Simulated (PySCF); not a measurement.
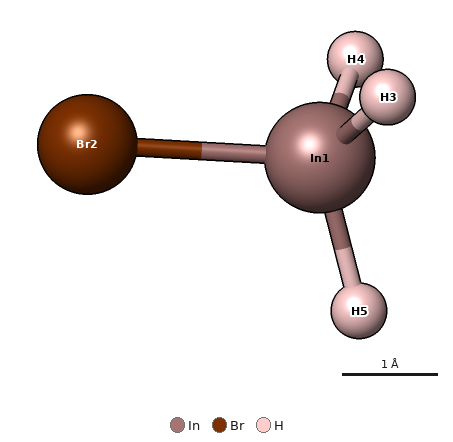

*The input geometry (ball-and-stick view, seen at a tilt; atoms are numbered from 1 in the order of the input). Sticks mark near contacts.*

Bond lengths as drawn: Br–In 2.46 Å and H–In 1.59 to 1.75 Å.

InH₃Br (charge −1): geometry relaxation

- system: InH₃Br, charge −1
- method: PBE0-D3(BJ)/def2-SVP geometry optimisation, gas phase (PySCF 2.14.0)

It belongs to a series of runs on one base structure; here: one ligand: H to Br.

Input:
```
{"job": {"xc": "PBE0", "basis": "def2-SVP", "d3": "d3bj", "grid": 1, "maxiter": 30, "shake": 0.03, "kind": "geom"}, "charge": -1, "multiplicity": 1}
In     0.057790    -0.073560    -0.197770
Br    -0.005500    -0.034450     2.261260
H      1.559590    -0.000600    -0.720060
H     -0.722520     1.422930    -0.677520
H     -0.814520    -1.424790    -0.728020
```

The first line tells a small driver script what to run in PySCF; the rest is the geometry in Å.

Launch command:
```bash
OMP_NUM_THREADS=1 python <driver script> task.json out
```

Output:
```
step   0  E = -2765.53967378  max force = 0.050490
step   1  E = -2765.55535566  max force = 0.009643
step   2  E = -2765.55615909  max force = 0.004125
step   3  E = -2765.55631110  max force = 0.000610
step   4  E = -2765.55631677  max force = 0.000252
optimisation converged
```

Trajectory as extended XYZ (Å, eV, eV/Å), 5 frames, from step=0 to step=4:
```
5
Properties=species:S:1:pos:R:3:forces:R:3 step=0 energy=-75254.16762
In    0.0578   -0.0736   -0.1978   -1.8005   0.5745  -0.9009
Br   -0.0055   -0.0345    2.2613   -0.0069  -0.0315   1.9330
H     1.5596   -0.0006   -0.7201    2.5963  -0.0215  -0.7213
H    -0.7225    1.4229   -0.6775   -0.2807   0.3021  -0.0840
H    -0.8145   -1.4248   -0.7280   -0.5082  -0.8236  -0.2268
5
Properties=species:S:1:pos:R:3:forces:R:3 step=1 energy=-75254.59434
In    0.0348   -0.0496   -0.2263   -0.2577   0.2752  -0.4959
Br   -0.0135   -0.0430    2.3775    0.0275  -0.0294   0.3768
H     1.7048   -0.0097   -0.7590    0.2421  -0.0817   0.0331
H    -0.7813    1.4650   -0.7086   -0.0064  -0.0570   0.0561
H    -0.8700   -1.4731   -0.7457   -0.0056  -0.1072   0.0299
5
Properties=species:S:1:pos:R:3:forces:R:3 step=2 energy=-75254.61620
In    0.0234   -0.0310   -0.2515   -0.0768   0.0945  -0.2121
Br   -0.0057   -0.0506    2.3916    0.0146  -0.0105   0.1209
H     1.7232   -0.0244   -0.7417    0.0517  -0.0411   0.0367
H    -0.7972    1.4757   -0.7174   -0.0064  -0.0222   0.0339
H    -0.8688   -1.4803   -0.7431    0.0169  -0.0207   0.0206
5
Properties=species:S:1:pos:R:3:forces:R:3 step=3 energy=-75254.62034
In    0.0164   -0.0199   -0.2702    0.0173   0.0059  -0.0314
Br    0.0011   -0.0555    2.3943    0.0026   0.0010   0.0082
H     1.7314   -0.0358   -0.7260   -0.0247  -0.0090   0.0138
H    -0.8090    1.4834   -0.7179   -0.0040  -0.0032   0.0101
H    -0.8651   -1.4828   -0.7423    0.0089   0.0053  -0.0008
5
Properties=species:S:1:pos:R:3:forces:R:3 step=4 energy=-75254.62050
In    0.0159   -0.0186   -0.2729    0.0128   0.0017  -0.0032
Br    0.0026   -0.0563    2.3941    0.0006   0.0006  -0.0028
H     1.7308   -0.0381   -0.7230   -0.0130  -0.0032   0.0047
H    -0.8111    1.4847   -0.7153   -0.0028  -0.0014   0.0051
H    -0.8633   -1.4822   -0.7450    0.0024   0.0023  -0.0038
```

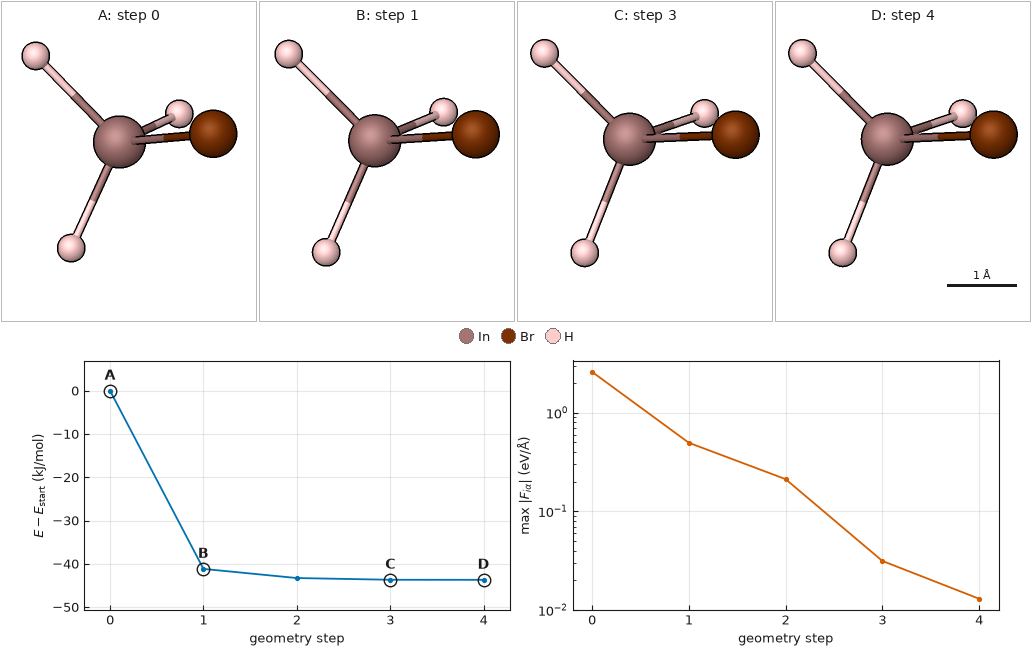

*Frames of the relaxation (ball-and-stick view, seen at an oblique angle) above the curves, on which the letters mark them (steps are counted from 0).*

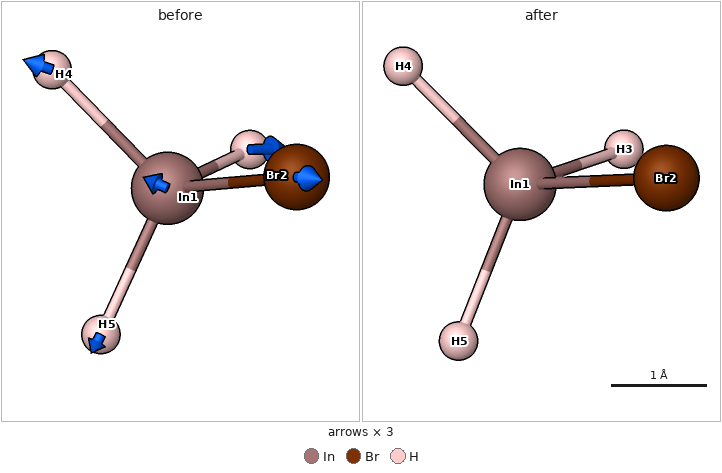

*Before (left) and after (right) the relaxation, at one scale (ball-and-stick view, seen at an oblique angle). The blue arrows give the displacements, magnified 3 times.*

The atom that moves furthest after the best rigid fit is H3 (0.17 Å). Largest moves by element: H 0.17 Å, Br 0.14 Å, In 0.10 Å. Among the contacts that change: In1–Br2 2.460 → 2.667 Å, In1–H3 1.592 → 1.773 Å, In1–H5 1.693 → 1.771 Å, In1–H4 1.755 → 1.772 Å. Among the angles that change: H3–In1–H4 106.9° → 113.4°, Br2–In1–H3 110.6° → 105.0°, Br2–In1–H5 108.2° → 104.6°. Over 4 geometry steps the energy falls by 43.7 kJ/mol. Largest force component: 2.6 eV/Å at the start, 0.013 eV/Å at the end. (Atoms are counted from 1 in the order of the input.)

Key numbers:

- outcome: converged
- total energy: −2765.556317 hartree
- point group: C3v
- hardware: 1 CPU thread, shared host
- wall time: 11 s
- peak memory: 0.29 GiB

Hardware used: one thread of Arm Neoverse V2. The machine was shared with other jobs.
